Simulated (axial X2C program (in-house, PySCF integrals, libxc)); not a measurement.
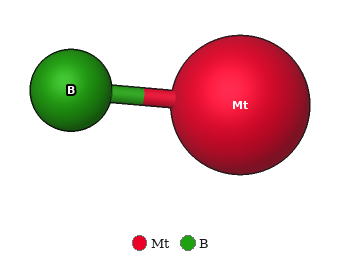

*The molecule at the reference distance of 1.847 Å.*

Run report: MtB⁻, relativistic diatomic calculation

- system: MtB⁻, single determinant with Ω = 5/2. The distance is the PBE0 minimum at charge −1.
- method: expectation values, HF and Kohn-Sham, two-component X2C with atomic mean-field Coulomb and Gaunt terms, Mt dyall-acv3z, B dyall-av3z (cores contracted) (axial X2C program (in-house, PySCF integrals, libxc))

Log:
```
two-component X2C + atomic mean field  PBE0
basis functions 288  fitting functions 1305  grid points 5077
iter        total energy     max residual
   1     -43888.280095168     1.77e-05
   2     -43888.280095193     2.31e-05
   3     -43888.280095234     2.85e-05
   4     -43888.280095244     2.63e-05
   5     -43888.280095256     1.26e-05
   6     -43888.280095258     1.01e-05
   7     -43888.280095258     1.33e-06
converged
one-electron -59354.39812431  Coulomb 16052.03197251  exact exchange -167.81034273  xc functional -517.79444934  nuclear repulsion 156.14595558  atomic mean-field constant -56.45510697
```

Expectation values by level of theory:

| quantity | PBE0 | HF | BP86 | LDA | r2SCAN |
| --- | --- | --- | --- | --- | --- |
| effective field for an electron dipole moment (GV/cm) | 21.9 | −381 | 20.4 | 12.1 | 41.0 |
| field gradient at the first nucleus (a.u.) | −9.08 | −21.3 | −9.04 | −9.04 | −9.50 |
| field gradient at the second nucleus (a.u.) | −0.212 | −0.175 | −0.198 | −0.195 | −0.202 |
| A∥/gI, first nucleus (MHz) | 1250 | 2180 | 1070 | 1010 | 1750 |
| A∥/gI, second nucleus (MHz) | 0.859 | −38.6 | 1.43 | 1.18 | 1.45 |

Each column comes from one determinant, in a basis with contracted cores. The levels disagree widely: the effective field runs from −381 to 41.0 GV/cm, A∥/gI at the first nucleus runs from 1010 to 2180 MHz, A∥/gI at the second nucleus runs from −38.6 to 1.45 MHz and the field gradient at the first nucleus runs from −21.3 to −9.04 a.u. They may not all have settled in the same state, and these values aren't reliable properties of the molecule.

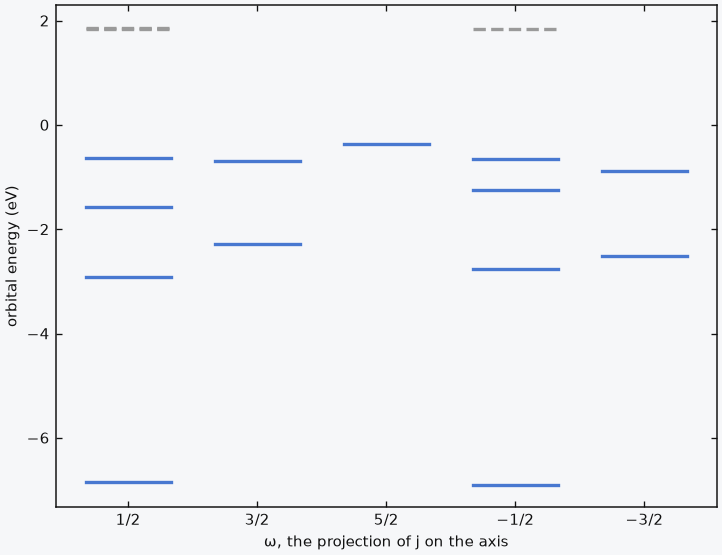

*Orbital energies (PBE0) near the frontier at 1.85 Å, filled (solid) and empty (dashed).*

The highest filled spinor (5/2; 94 % Mt d, 3 % B f) lies at −0.36 eV, the lowest empty one (−1/2; 95 % Mt p, 4 % Mt s) at 1.84 eV.

Input:
```
{"zs": [109, 5], "q": -1, "bas": ["dyall-acv3z", "dyall-av3z"], "r0": 2.14, "levels": ["PBE0", "HF", "BP86", "LDA", "r2SCAN"], "nst": 3}
```

The line is the task of a batch: nuclear charges, charge, bases, the levels to run, a first guess of the distance and further settings. This report covers the levels named above. The log is that of the reference distance, started from orbitals converged before.

The run was one of a batch that the task file lists, launched with:
```bash
python <driver script> task.json out
```

Key numbers:

- outcome: converged; the levels of theory disagree widely
- hardware: 1 thread of Arm Neoverse N1, 16 GiB of memory available, shared host
- wall time: 18 s
- peak memory: 0.58 GiB
